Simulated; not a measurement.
# CaSe2: candidate structures, part 3 of 4

2 trial structures of CaSe2 are relaxed, then compared.

DFT PBE, scalar-relativistic, plane waves, PAW.

### Step 11. Full relaxation (candidate B)

Changes to input.yaml since step 10:

```diff
@@ -15,3 +15,3 @@
 kpoints:
-  mp_grid: { grid: [6, 6, 6] }
+  mp_grid: { grid: [12, 12, 12] }
 hamiltonian:
@@ -20,3 +20,2 @@
   occupations: { method: gaussian, width: 0.1 }
-  lower_state_search: "off"
 output:
@@ -25 +24,6 @@
   eigenvalues: true
+relax:
+  adjacent_minimum: "off"
+  f_tol: 0.01
+  max_steps: 80
+  cell: { stress_tol: 0.05 }
```

On the command line:

```console
$ dft run input.yaml --threads 1 --pin off --max-ram 2560MiB --backend cpu --events-out ev --progress --plain --runs-dir out
```

What it wrote:

```text
Warning: RAYON_NUM_THREADS=1 ignored (pool sized by the plan → 1); use --threads N
basis.fft_grid_basis auto: the FFT boxes are laid along the combinations [[1, 0, 1], [0, 1, 1], [0, 0, 1]] of the cell's own vectors, 4.542, 4.542 and 8.524 Å long. The dense box has 32×32×60 points. Along the cell's own vectors, as sized, it would have 60×60×60, 3.52 times as many. Of the 16 symmetry operations that the crystal satisfies within crystal.symmetry.tolerance (time reversal apart; of a slab, those that keep its plane) the dense box along the cell's own vectors carries 16, and the one as laid loses 12 of those. basis.fft_grid_basis: typed keeps the cell's own vectors: state it where this run's energies or levels are differenced outside the engine with another run's, or held beside a run that keeps those vectors.
Engine: dft, x86_64-unknown-linux-gnu
Pseudopotentials: kind: paw
Pseudopotential: Ca, paw, valence charge 10, recommended cutoff 420 eV (normal), Ca.paw
Pseudopotential: Se, paw, valence charge 16, recommended cutoff 420 eV (normal), Se.paw
Functional definition: PBE
  parameter kappa = 0.804
  parameter beta = 0.06672455060314922
  exchange = pbe_x(kappa = kappa, mu = beta*pi^2/3)
  correlation = pbe_c(beta = beta)
Crystal: 6 atoms, lattice volume = 162.861 Å³
Basis set: ecut = 420 eV, 3179 PW (Γ), FFT grids on a1+a3, a2+a3, a3, exchange–correlation on 64×64×120 points (8 copies of the dense FFT grid, shifted against one another)
Bands: 51, of which v1, the nominal top of the filled ones, is band 42 counted from 1 (41 counted from 0)
Symmetry: 16 space group operations
Space group: I41/amd (ITA 141), of the structure as read, at distance tolerance 5.5e-5 Å
k-points: 163 of 1728
Non-local potential: Ca, projectors of the file, l = 0: 3, l = 1: 2, l = 2: 2
Non-local potential: Se, projectors of the file, l = 0: 2, l = 1: 2, l = 2: 3, l = 3: 1
PAW form: soft (Blöchl's): semilocal exchange-correlation on the pseudo side does not see the compensation charge
PAW one-centre angular grid: Ca, 110 points (default); XC on 64 Gauss nodes
PAW one-centre angular grid: Se, 590 points (default); XC on 64 Gauss nodes
Initial density: superposition of atomic densities (neutral atoms: chi_scale 0, normalization atom), corrected by the library's trained network
Initial wavefunctions: pseudopotential atomic-orbital guess
Functional: x = pbe(κ = 0.804, μ = 0.2195149727645171), c = pbe(β = 0.06672455060314922)
SCF iter   1: F=—  HF=-25513.602459 eV  |F-HF|=—  |Δ(HF+E_count)|=         —  Δρ=1.74e-3  dr2=7.67e-3  ethr=1.77e-3  ⟨swp⟩=9.2  Hψ=37851  notcnv=0
preconditioner: auto → Kerker (q_TF=auto, 2.443 Å⁻¹)  [metal: Δε(μ)=0.001 eV  Ē_g=7.542 eV  σ=0.100 eV  W_gap=0.01  n_scr=42 (ndim 8)  ℏωp=14.8 eV  f_vac=0.001  D(μ)=3.58/eV (n_scr^D=24)]
SCF iter   2: F=—  HF=-25513.604738 eV  |F-HF|=—  |Δ(HF+E_count)|=   2.28e-3  Δρ=1.23e-3  dr2=4.05e-3  ethr=9.13e-6  ⟨swp⟩=2.7  Hψ=15502  notcnv=0  defer=2
SCF iter   3: F=—  HF=-25513.605785 eV  |F-HF|=—  |Δ(HF+E_count)|=   1.05e-3  Δρ=5.57e-4  dr2=1.52e-3  ethr=4.82e-6  ⟨swp⟩=2.8  Hψ=14263  notcnv=0  defer=2
SCF iter   4: F=—  HF=-25513.605766 eV  |F-HF|=—  |Δ(HF+E_count)|=   1.91e-5  Δρ=3.47e-4  dr2=3.21e-4  ethr=1.81e-6  ⟨swp⟩=3.0  Hψ=14890  notcnv=0  defer=2
SCF iter   5: F=—  HF=-25513.605776 eV  |F-HF|=—  |Δ(HF+E_count)|=   9.21e-6  Δρ=1.37e-4  dr2=4.38e-5  ethr=3.82e-7  ⟨swp⟩=2.0  Hψ=9150  notcnv=0  defer=2
SCF iter   6: F=—  HF=-25513.605802 eV  |F-HF|=—  |Δ(HF+E_count)|=   2.63e-5  Δρ=2.81e-5  dr2=2.25e-6  ethr=5.22e-8  ⟨swp⟩=3.0  Hψ=14092  notcnv=0  defer=2
SCF iter   7: F=—  HF=-25513.605802 eV  |F-HF|=—  |Δ(HF+E_count)|=   3.01e-7  Δρ=1.25e-5  dr2=6.09e-7  ethr=2.68e-9  ⟨swp⟩=2.0  Hψ=8940  notcnv=0  defer=2
SCF iter   8: F=-25513.605802 eV  HF=-25513.605802 eV  |F-HF|=1.33e-8  |Δ(HF+E_count)|=   4.67e-9  Δρ=3.27e-6  dr2=3.89e-8  ethr=1.19e-10  ⟨swp⟩=7.3  Hψ=35601  notcnv=0
SCF 1 converged in 8 iterations: F = -25513.605802 eV  dr2 = 3.89e-8
relax step   1: F+E_penalty+E_count = -25513.60580215 eV  Δ(F+E_penalty+E_count) = +0.000e0 eV  max|allowed force component| = 4.674e-2 eV/Å  Δτ_max = 0.0000 Å  P = +2.070 GPa  Ω = 162.861 Å³  (8 SCF iters, dr2 threshold 1.00e-7 eV, accepted)
Crystal: 6 atoms, lattice volume = 167.100 Å³
Basis set: ecut = 420 eV, 3275 PW (Γ), FFT grids on a1+a3, a2+a3, a3, exchange–correlation on 64×64×120 points (8 copies of the dense FFT grid, shifted against one another)
Initial density: handed on by an earlier stage of this run
Initial wavefunctions: those handed on with the density
iter 1 solved again at ethr=3.71e-5 eV; its pass at ethr=3.10e-3 eV (dr2=3.11e-2 eV) is discarded
SCF iter   1: F=—  HF=-25513.974661 eV  |F-HF|=—  |Δ(HF+E_count)|=         —  Δρ=2.90e-3  dr2=3.14e-2  ethr=3.71e-5  ⟨swp⟩=1.7  Hψ=46718  notcnv=0
preconditioner: auto → LDOS  [metal: Δε(μ)=0.002 eV  Ē_g=8.225 eV  σ=0.100 eV  W_gap=0.01  n_scr=42 (ndim 8)  ℏωp=15.2 eV  f_vac=0.019  D(μ)=3.03/eV (n_scr^D=20)  β→1.0]
SCF iter   2: F=—  HF=-25513.967082 eV  |F-HF|=—  |Δ(HF+E_count)|=   7.58e-3  Δρ=1.34e-3  dr2=4.30e-3  ethr=3.71e-5  ⟨swp⟩=2.1  Hψ=11984  notcnv=0  defer=1
SCF iter   3: F=—  HF=-25513.966633 eV  |F-HF|=—  |Δ(HF+E_count)|=   4.50e-4  Δρ=5.52e-4  dr2=9.95e-4  ethr=5.12e-6  ⟨swp⟩=2.9  Hψ=15455  notcnv=0  defer=1
SCF iter   4: F=—  HF=-25513.966338 eV  |F-HF|=—  |Δ(HF+E_count)|=   2.95e-4  Δρ=1.23e-4  dr2=5.40e-5  ethr=1.18e-6  ⟨swp⟩=2.0  Hψ=10295  notcnv=0  defer=1
SCF iter   5: F=—  HF=-25513.966327 eV  |F-HF|=—  |Δ(HF+E_count)|=   1.08e-5  Δρ=2.57e-5  dr2=1.99e-6  ethr=6.42e-8  ⟨swp⟩=2.2  Hψ=11374  notcnv=0  defer=1
SCF iter   6: F=-25513.966327 eV  HF=-25513.966327 eV  |F-HF|=1.21e-7  |Δ(HF+E_count)|=   1.37e-8  Δρ=5.17e-6  dr2=7.54e-8  ethr=7.14e-10  ⟨swp⟩=8.4  Hψ=44244  notcnv=0
the search or the solves at the SCF's close seem to have found levels that the self-consistency loop had missed (the run counts 1). By its estimate they hold under 1e-12 electrons; where the run keeps them, the occupations were computed again with them
SCF 2 converged in 6 iterations: F = -25513.966327 eV  dr2 = 7.54e-8
relax step   2: F+E_penalty+E_count = -25513.96632674 eV  Δ(F+E_penalty+E_count) = -3.605e-1 eV  max|allowed force component| = 6.061e-1 eV/Å  Δτ_max = 0.0142 Å  P = +0.160 GPa  Ω = 167.100 Å³  energy of the carried Pulay correction = -2.266e-4 eV  (6 SCF iters, dr2 threshold 6.00e-7 eV, accepted)
Crystal: 6 atoms, lattice volume = 166.663 Å³
Basis set: ecut = 420 eV, 3309 PW (Γ), FFT grids on a1+a3, a2+a3, a3, exchange–correlation on 64×64×120 points (8 copies of the dense FFT grid, shifted against one another)
iter 1 solved again at ethr=3.96e-5 eV; its pass at ethr=3.10e-3 eV (dr2=3.32e-2 eV) is discarded
SCF iter   1: F=—  HF=-25514.464738 eV  |F-HF|=—  |Δ(HF+E_count)|=         —  Δρ=4.34e-3  dr2=3.38e-2  ethr=3.96e-5  ⟨swp⟩=1.3  Hψ=48831  notcnv=0
preconditioner: auto → LDOS  [metal: Δε(μ)=0.004 eV  Ē_g=8.154 eV  σ=0.100 eV  W_gap=0.02  n_scr=42 (ndim 8)  ℏωp=15.2 eV  f_vac=0.026  D(μ)=2.33/eV (n_scr^D=12)  β→1.0]
SCF iter   2: F=—  HF=-25514.458963 eV  |F-HF|=—  |Δ(HF+E_count)|=   5.77e-3  Δρ=1.36e-3  dr2=4.64e-3  ethr=3.96e-5  ⟨swp⟩=2.0  Hψ=10635  notcnv=0
SCF iter   3: F=—  HF=-25514.458349 eV  |F-HF|=—  |Δ(HF+E_count)|=   6.14e-4  Δρ=4.61e-4  dr2=7.14e-4  ethr=5.52e-6  ⟨swp⟩=2.0  Hψ=15183  notcnv=0
SCF iter   4: F=—  HF=-25514.458110 eV  |F-HF|=—  |Δ(HF+E_count)|=   2.39e-4  Δρ=9.50e-5  dr2=1.57e-5  ethr=8.50e-7  ⟨swp⟩=2.0  Hψ=15182  notcnv=0
SCF iter   5: F=—  HF=-25514.458126 eV  |F-HF|=—  |Δ(HF+E_count)|=   1.55e-5  Δρ=2.02e-5  dr2=1.23e-6  ethr=1.87e-8  ⟨swp⟩=2.0  Hψ=10640  notcnv=0
SCF iter   6: F=-25514.458126 eV  HF=-25514.458126 eV  |F-HF|=5.79e-8  |Δ(HF+E_count)|=   2.86e-7  Δρ=4.84e-6  dr2=3.26e-8  ethr=7.14e-10  ⟨swp⟩=9.0  Hψ=45593  notcnv=0
SCF 3 converged in 6 iterations: F = -25514.458126 eV  dr2 = 3.26e-8
relax step   3: F+E_penalty+E_count = -25514.45812579 eV  Δ(F+E_penalty+E_count) = -4.918e-1 eV  max|allowed force component| = 1.197e0 eV/Å  Δτ_max = 0.0428 Å  P = -0.704 GPa  Ω = 166.663 Å³  energy of the carried Pulay correction = -2.035e-4 eV  (6 SCF iters, dr2 threshold 6.00e-7 eV, accepted)
[... from here on, the SCF cycles and remarks between the steps are left out ...]
relax step   4: F+E_penalty+E_count = -25515.15734548 eV  Δ(F+E_penalty+E_count) = -6.992e-1 eV  max|allowed force component| = 1.695e0 eV/Å  Δτ_max = 0.0542 Å  P = -1.052 GPa  Ω = 164.081 Å³  energy of the carried Pulay correction = -6.583e-5 eV  (6 SCF iters, dr2 threshold 6.00e-7 eV, accepted)
relax step   5: F+E_penalty+E_count = -25516.00815942 eV  Δ(F+E_penalty+E_count) = -8.508e-1 eV  max|allowed force component| = 1.762e0 eV/Å  Δτ_max = 0.0631 Å  P = -1.137 GPa  Ω = 160.432 Å³  energy of the carried Pulay correction = +1.325e-4 eV  (6 SCF iters, dr2 threshold 6.00e-7 eV, accepted)
relax step   6: F+E_penalty+E_count = -25516.91257599 eV  Δ(F+E_penalty+E_count) = -9.044e-1 eV  max|allowed force component| = 7.779e-1 eV/Å  Δτ_max = 0.1869 Å  P = +1.721 GPa  Ω = 158.956 Å³  energy of the carried Pulay correction = +2.140e-4 eV  (8 SCF iters, dr2 threshold 6.00e-7 eV, accepted)
relax step   7: F+E_penalty+E_count = -25517.04313056 eV  Δ(F+E_penalty+E_count) = -1.306e-1 eV  max|allowed force component| = 7.960e-2 eV/Å  Δτ_max = 0.0009 Å  P = -0.389 GPa  Ω = 162.421 Å³  energy of the carried Pulay correction = +2.381e-5 eV  (7 SCF iters, dr2 threshold 6.00e-7 eV, accepted)
relax step   8: F+E_penalty+E_count = -25517.04464031 eV  Δ(F+E_penalty+E_count) = -1.510e-3 eV  max|allowed force component| = 1.656e-2 eV/Å  Δτ_max = 0.0004 Å  P = -0.085 GPa  Ω = 161.587 Å³  energy of the carried Pulay correction = +6.921e-5 eV  (6 SCF iters, dr2 threshold 6.00e-7 eV, accepted)
relax step   9: F+E_penalty+E_count = -25517.04477119 eV  Δ(F+E_penalty+E_count) = -1.309e-4 eV  max|allowed force component| = 3.416e-3 eV/Å  Δτ_max = 0.0012 Å  P = -0.035 GPa  Ω = 161.498 Å³  energy of the carried Pulay correction = +7.406e-5 eV  (6 SCF iters, dr2 threshold 3.01e-8 eV, accepted)
relax step  10: F+E_penalty+E_count = -25517.11787336 eV  Δ(F+E_penalty+E_count) = -7.310e-2 eV  max|allowed force component| = 9.083e-3 eV/Å  Δτ_max = 0.0000 Å  P = +0.579 GPa  Ω = 161.498 Å³  stress off target by 1.67e0 GPa  SCF on the basis re-selected at this cell (its energy is not comparable with the rows above)  (9 SCF iters)
relax step  11: F+E_penalty+E_count = -25517.14446215 eV  Δ(F+E_penalty+E_count) = -2.659e-2 eV  max|allowed force component| = 4.501e-2 eV/Å  Δτ_max = 0.0220 Å  P = +0.128 GPa  Ω = 165.372 Å³  energy of the carried Pulay correction = -2.080e-4 eV  (7 SCF iters, dr2 threshold 6.00e-7 eV, accepted)
relax step  12: F+E_penalty+E_count = -25517.14804409 eV  Δ(F+E_penalty+E_count) = -3.582e-3 eV  max|allowed force component| = 1.718e-3 eV/Å  Δτ_max = 0.0140 Å  P = +0.028 GPa  Ω = 167.597 Å³  energy of the carried Pulay correction = -3.221e-4 eV  (7 SCF iters, dr2 threshold 1.65e-7 eV, accepted)
relax step  13: F+E_penalty+E_count = -25517.14811897 eV  Δ(F+E_penalty+E_count) = -7.488e-5 eV  max|allowed force component| = 1.414e-3 eV/Å  Δτ_max = 0.0021 Å  P = +0.004 GPa  Ω = 167.972 Å³  energy of the carried Pulay correction = -3.413e-4 eV  (7 SCF iters, dr2 threshold 1.00e-8 eV, accepted)
Basis set: ecut = 420 eV, 3319 PW (Γ), FFT grids on a1+a3, a2+a3, a3, exchange–correlation on 54×54×150 points (8 copies of the dense FFT grid, shifted against one another)
iter 1 solved again at ethr=3.57e-7 eV; its pass at ethr=3.10e-3 eV (dr2=3.00e-4 eV) is discarded
SCF iter   1: F=—  HF=-25517.132071 eV  |F-HF|=—  |Δ(HF+E_count)|=         —  Δρ=6.68e-4  dr2=2.36e-5  ethr=3.57e-7  ⟨swp⟩=2.8  Hψ=54897  notcnv=0
preconditioner: auto → Kerker (q_TF=auto, 2.431 Å⁻¹)  [metal: Δε(μ)=0.071 eV  Ē_g=8.787 eV  σ=0.100 eV  W_gap=0.37  n_scr=44 (ndim 8)  ℏωp=15.2 eV  f_vac=0.099  D(μ)=0.27/eV (n_scr^D=0)]
SCF iter   2: F=—  HF=-25517.144089 eV  |F-HF|=—  |Δ(HF+E_count)|=   1.20e-2  Δρ=3.38e-4  dr2=4.22e-6  ethr=2.81e-8  ⟨swp⟩=2.0  Hψ=11192  notcnv=0
SCF iter   3: F=—  HF=-25517.148364 eV  |F-HF|=—  |Δ(HF+E_count)|=   4.28e-3  Δρ=4.28e-5  dr2=2.44e-7  ethr=5.03e-9  ⟨swp⟩=2.5  Hψ=12897  notcnv=0
SCF iter   4: F=—  HF=-25517.148430 eV  |F-HF|=—  |Δ(HF+E_count)|=   6.59e-5  Δρ=8.25e-6  dr2=1.09e-7  ethr=2.90e-10  ⟨swp⟩=2.0  Hψ=15168  notcnv=0
SCF iter   5: F=—  HF=-25517.148432 eV  |F-HF|=—  |Δ(HF+E_count)|=   1.83e-6  Δρ=2.90e-6  dr2=4.75e-8  ethr=1.29e-10  ⟨swp⟩=2.0  Hψ=15162  notcnv=0
SCF iter   6: F=—  HF=-25517.148432 eV  |F-HF|=—  |Δ(HF+E_count)|=   7.47e-8  Δρ=1.01e-6  dr2=2.85e-9  ethr=5.66e-11  ⟨swp⟩=2.0  Hψ=10595  notcnv=0
SCF iter   7: F=—  HF=-25517.148432 eV  |F-HF|=—  |Δ(HF+E_count)|=   4.74e-9  Δρ=2.76e-7  dr2=2.06e-10  ethr=3.39e-12  ⟨swp⟩=2.0  Hψ=15168  notcnv=0
SCF iter   8: F=-25517.148432 eV  HF=-25517.148432 eV  |F-HF|=7.28e-12  |Δ(HF+E_count)|=  1.02e-10  Δρ=7.62e-8  dr2=1.47e-11  ethr=1.00e-12  ⟨swp⟩=4.8  Hψ=30900  notcnv=0
SCF 14 converged in 8 iterations: F = -25517.148432 eV  dr2 = 1.47e-11
relax step  14: F+E_penalty+E_count = -25517.14843226 eV  Δ(F+E_penalty+E_count) = -3.133e-4 eV  max|allowed force component| = 1.494e-3 eV/Å  Δτ_max = 0.0000 Å  P = +0.003 GPa  Ω = 167.972 Å³  stress off target by 3.96e-3 GPa  SCF on the basis re-selected at this cell (its energy is not comparable with the rows above)  (8 SCF iters)
basis re-selected at this cell: Δ(F+E_penalty+E_count) = -3.133e-4 eV, ΔP = -0.001 GPa vs the last step (what re-selecting the basis moved, of the pressure what is left beyond the Pulay correction that the steps carried, after the strain that the cell walked since its last selection, with what the two solves' SCF thresholds leave and, on support functions, any second-order correction that the steps lacked; it is no measure of the basis error at this ecutwfc). The dense FFT grid was sized anew with the basis: this SCF ran on 27×27×75 points, the steps before it on 27×27×72, so part of this shift can come from that change (see relax.cell in the input reference). This SCF's stress stands 3.96e-3 GPa from its target on what of the cell is left free (relax.cell.stress_tol is 5.00e-2 GPa) and its largest allowed force component is 1.49e-3 eV/Å (relax.f_tol is 1.00e-2 eV/Å): within both
SCF converged after 8 iterations
Free energy (F): -25517.148432 eV
Harris-Foulkes:  -25517.148432 eV  (|F-HF|=7.28e-12)
Internal energy: -25517.147049 eV  (E = F + TS)
E sigma→0 (E₀):  -25517.147740 eV
Entropy (-TS):   -0.001384 eV (-0.231 meV/atom)
Fermi energy:    7.255617 eV
--- Per-component energies (eV) ---
  E_band       = -1891.549389
  E_kinetic    = 1030.250184
  E_local      = -12219.071985  (includes V_loc(G=0)·N_el)
  E_nonlocal   = -2255.526140
  E_hartree    = 5771.775438
  E_xc         = -692.944687
  E_vxc        = -737.094790  (∫ρ·V_xc dr)
  E_paw        = -9361.911750  (= ΣΔE_a)
  E_vpaw       = 746.345026  (= ΣTr[D̂ρ^β])
  E_aug_tail   = -0.002368  (compensation charges beyond the density's cutoff)
  E_ewald      = -7789.715741
  E_smearing   = -0.001384  (= −TS)
  E_closure    = -0.000000  (closes the sum)
  Σ components = -25517.148432   (vs F -25517.148432, Δ=0.00e0)
--- Forces (eV/Å), atoms counted from 1 ---
  atom   1  Ca     0.00000000     0.00000000     0.00000000
  atom   2  Ca     0.00000000     0.00000000     0.00000000
  atom   3  Se     0.00000000     0.00000000     0.00149436
  atom   4  Se     0.00000000     0.00000000     0.00149436
  atom   5  Se     0.00000000     0.00000000    -0.00149436
  atom   6  Se     0.00000000     0.00000000    -0.00149436
  max |Σ_I F_I| component: 1.95e-18 eV/Å
--- Stress (GPa, compression-positive) ---
        0.002754       0.000000       0.000000
        0.000000       0.002754       0.000000
        0.000000       0.000000       0.003957
  P = ⅓ Tr σ = 0.0032 GPa (0.032 kbar)
--- Band table (eV; the first three rows and the last of 163) ---
  k-point 0: bands = ["-40.6327", "-40.6325", "-40.5775", "-40.5773", "-40.5362", "-40.5362", "-40.5355", "-40.5355", "-40.5181", "-40.5181", "-40.5179", "-40.5179", "-40.3021", "-40.3020", "-40.3005", "-40.3004", "-40.2996", "-40.2995", "-40.2981", "-40.2980", "-33.9733", "-33.9733", "-14.9896", "-14.9873", "-14.9629", "-14.9629", "-14.9629", "-14.9629", "-7.2349", "-6.9318", "-4.8964", "-4.1204", "1.8399", "3.9115", "4.8009", "4.8009", "4.8970", "4.8970", "6.3694", "6.3694", "6.4732", "6.4732", "7.1368", "8.4165", "8.4847", "9.4269", "9.7306", "9.8879", "10.7773", "10.7995", "11.1841"]
  k-point 1: bands = ["-40.6327", "-40.6325", "-40.5775", "-40.5773", "-40.5362", "-40.5362", "-40.5355", "-40.5355", "-40.5181", "-40.5181", "-40.5179", "-40.5179", "-40.3021", "-40.3020", "-40.3005", "-40.3004", "-40.2996", "-40.2995", "-40.2980", "-40.2979", "-33.9728", "-33.9727", "-14.9878", "-14.9857", "-14.9706", "-14.9705", "-14.9673", "-14.9673", "-7.1851", "-6.8903", "-4.8649", "-4.1142", "1.8997", "3.8430", "4.5395", "4.5493", "4.6089", "4.6958", "6.2224", "6.2760", "6.3138", "6.3335", "7.3642", "8.7681", "8.8365", "9.7851", "9.8299", "10.1077", "10.9875", "11.0038", "11.1341"]
  k-point 2: bands = ["-40.6327", "-40.6325", "-40.5774", "-40.5772", "-40.5362", "-40.5362", "-40.5355", "-40.5355", "-40.5181", "-40.5181", "-40.5180", "-40.5180", "-40.3021", "-40.3020", "-40.3005", "-40.3004", "-40.2995", "-40.2994", "-40.2980", "-40.2979", "-33.9711", "-33.9711", "-14.9890", "-14.9887", "-14.9832", "-14.9814", "-14.9792", "-14.9792", "-7.0595", "-6.7912", "-4.7719", "-4.0951", "2.0508", "3.5634", "3.8992", "4.1795", "4.2019", "4.2724", "5.8936", "5.9403", "5.9498", "6.1579", "7.6773", "9.5181", "9.6783", "9.7386", "10.0831", "10.4092", "11.0174", "11.1164", "11.1262"]
  k-point 162: bands = ["-40.6326", "-40.6326", "-40.5774", "-40.5774", "-40.5363", "-40.5363", "-40.5354", "-40.5354", "-40.5183", "-40.5183", "-40.5177", "-40.5177", "-40.3020", "-40.3020", "-40.3004", "-40.3004", "-40.2996", "-40.2996", "-40.2980", "-40.2980", "-33.9733", "-33.9733", "-14.9885", "-14.9885", "-14.9630", "-14.9630", "-14.9628", "-14.9628", "-7.0998", "-7.0998", "-4.5103", "-4.5103", "2.7110", "2.7110", "4.6758", "4.6758", "5.1122", "5.1122", "6.0160", "6.0160", "6.7490", "6.7490", "8.3553", "8.3553", "8.5850", "8.5850", "9.9243", "9.9243", "10.7884", "10.7884", "11.2063"]
--- Relaxed structure (12 steps of the walk, 12 accepted, 2 SCFs on fresh bases) ---
  F+E_penalty+E_count = -25517.14843226 eV   max|allowed force component| = 1.494e-3 eV/Å   (the final SCF, on the basis selected at the relaxed cell)
  cell:  # Å, volume = 167.9716 Å³
    - [-1.989172439195698, 1.989172439195698, 10.612824644730516]
    - [1.989172439195698, -1.989172439195698, 10.612824644730516]
    - [1.989172439195698, 1.989172439195698, -10.612824644730516]
  atoms:
    - { symbol: Ca, position: [-8.788280277646002e-19, -8.78828027764603e-19, -2.954660537449214e-33] }
    - { symbol: Ca, position: [0.7500000000000001, 0.24999999999999994, 0.5000000000000001] }
    - { symbol: Se, position: [0.44182829365383064, 0.44182829365383064, 1.6757637145104018e-33] }
    - { symbol: Se, position: [0.19182829365383072, 0.6918282936538306, 0.49999999999999994] }
    - { symbol: Se, position: [0.3081717063461694, 0.8081717063461695, 0.5000000000000001] }
    - { symbol: Se, position: [0.5581717063461694, 0.5581717063461694, -1.2079604889251567e-33] }
```

Wall time 14 min (1 thread of Intel Xeon at 2.80GHz (Skylake/Cascade Lake), shared host); peak memory 1.1 GiB.

Step by step:

| step | E - E(step 1) (eV/cell) | largest force component (eV/Å) | pressure (GPa) | volume (Å³) |
| --- | --- | --- | --- | --- |
| 1 | 0.0000 | 0.0467 | 2.07 | 162.86 |
| 2 | -0.3605 | 0.6061 | 0.16 | 167.10 |
| 3 | -0.8523 | 1.1968 | -0.70 | 166.66 |
| 4 | -1.5515 | 1.6954 | -1.05 | 164.08 |
| 5 | -2.4024 | 1.7618 | -1.14 | 160.43 |
| 6 | -3.3068 | 0.7779 | 1.72 | 158.96 |
| 7 | -3.4373 | 0.0796 | -0.39 | 162.42 |
| 8 | -3.4388 | 0.0166 | -0.09 | 161.59 |
| 9 | -3.4390 | 0.0034 | -0.04 | 161.50 |
| 10 | -3.5121 | 0.0091 | 0.58 | 161.50 |
| 11 | -3.5387 | 0.0450 | 0.13 | 165.37 |
| 12 | -3.5422 | 0.0017 | 0.03 | 167.60 |
| 13 | -3.5423 | 0.0014 | 0.00 | 167.97 |
| 14 | -3.5426 | 0.0015 | 0.00 | 167.97 |

Step 1 is the start. Steps 10, 14 each repeat the geometry before them on a plane-wave basis chosen anew, so the energy can jump there without any move.

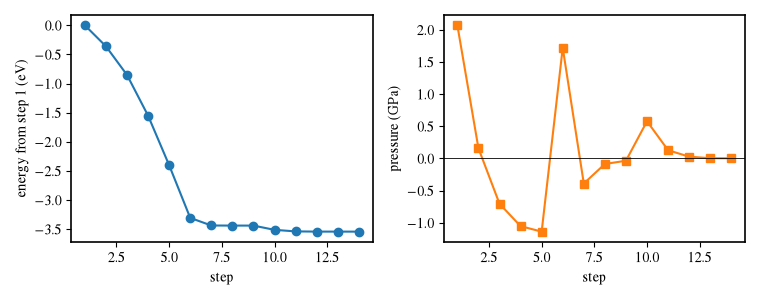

Energy and pressure along the relaxation.

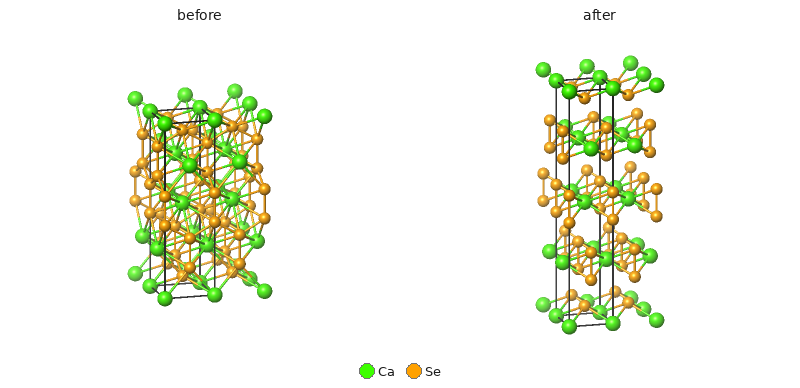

Before and after, at one scale.

Lengths and angles in the start's conventional setting:

|  | before | after | change |
| --- | --- | --- | --- |
| a (Å) | 4.542 | 3.978 | -12.4 % |
| b (Å) | 4.542 | 3.978 | -12.4 % |
| c (Å) | 15.791 | 21.226 | +34.4 % |
| volume (Å³/atom) | 27.14 | 28.00 | +3.1 % |
| shortest distance (Å) | 2.622 | 2.469 | -5.8 % |
| space group (0.01 Å) | I4_1/amd | I4_1/amd | same |

Forces and stress were held to the start's 16 operations: a distortion of lower symmetry was not tested.

(Continued in part 4 of 4.)
